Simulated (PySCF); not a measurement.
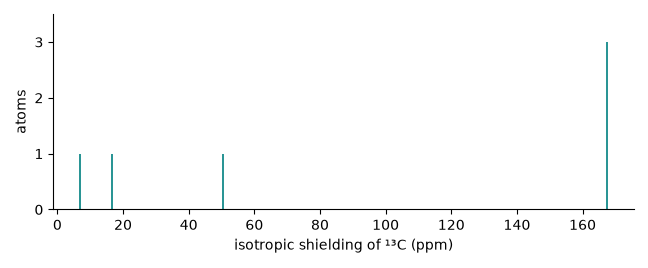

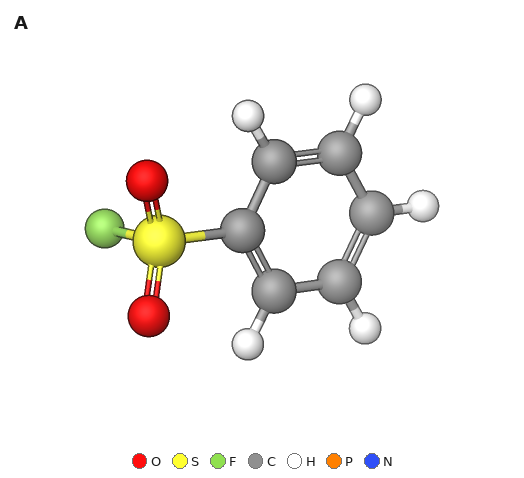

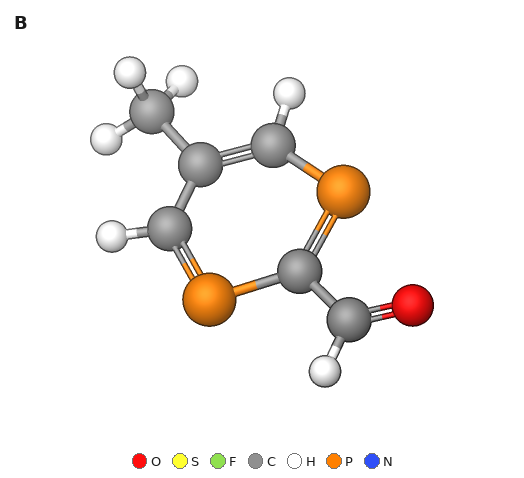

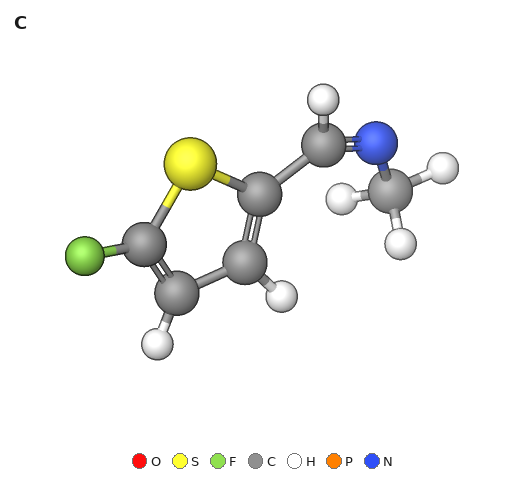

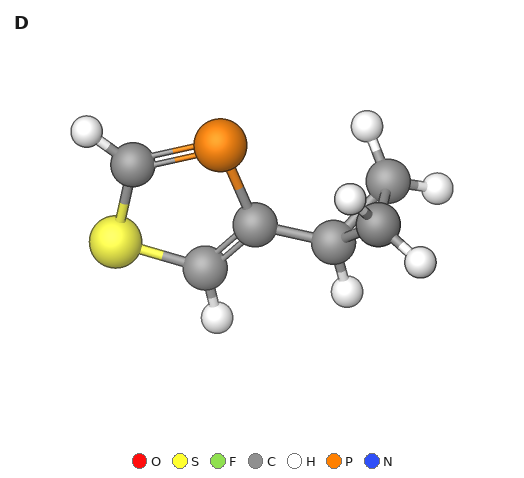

The sticks are computed shieldings of one of the molecules, for one fixed geometry (GFN2-xTB) with near-equal lines merged to their mean. Low shielding means a high chemical shift. Method: GIAO PBE0/pcSseg-1 NMR shielding, non-relativistic, gas phase (PySCF 2.14.0).

### Match the spectrum to a structure.

D, `c1pc(C2CC2)cs1`. Its 6 C atoms give lines at 6.8, 16.6, 50.4, 167.6 (3 atoms) ppm.

The geometry is semi-empirical. Around P such bond lengths and angles can be off by a tenth of an ångström or more and by several degrees, and values that hang on the shape move with them.

Timing: 4 timed runs behind this (PBE0/pcSseg-1 NMR shielding; inputs of 15 atoms) took 25 to 39 s of wall time each, on one thread of Arm Neoverse V1 or Arm Neoverse V2 (where recorded). Some hosts were shared with other jobs.
